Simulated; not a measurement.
# Layer-resolved density of states of six layers of 2H-WSSe

The density of states of six layers of 2H-WSSe, projected onto the atoms of each layer (PBE-D3(BJ), 18 × 18 k-points in the plane). Symbols along the top name the layers, the dashed line is the Fermi level. The brightest or darkest 1 % of values share one colour.

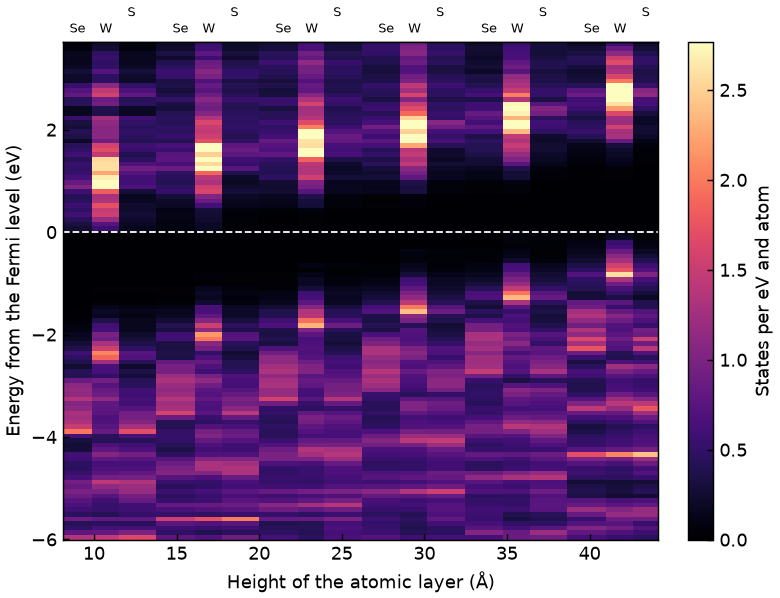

Within 1 eV of the Fermi level the W layer at 10.7 Å has the most states, 0.82 per eV and atom, and several layers, among them the Se one at 27.7 Å, the fewest, 0.03. Only some of the empty bands were computed, so the map stops below the last of them and may lack states near its top. Spin–orbit coupling is left out. The sheet is a model: the run doesn't tell whether it can be made.

Measured cost: 4.4 min on 4 threads of Arm Neoverse V1, shared host (SCF, bands and DOS, PBE-D3(BJ), WSeS, 18 atoms, k-mesh 18×18×1, cutoff 420 eV).
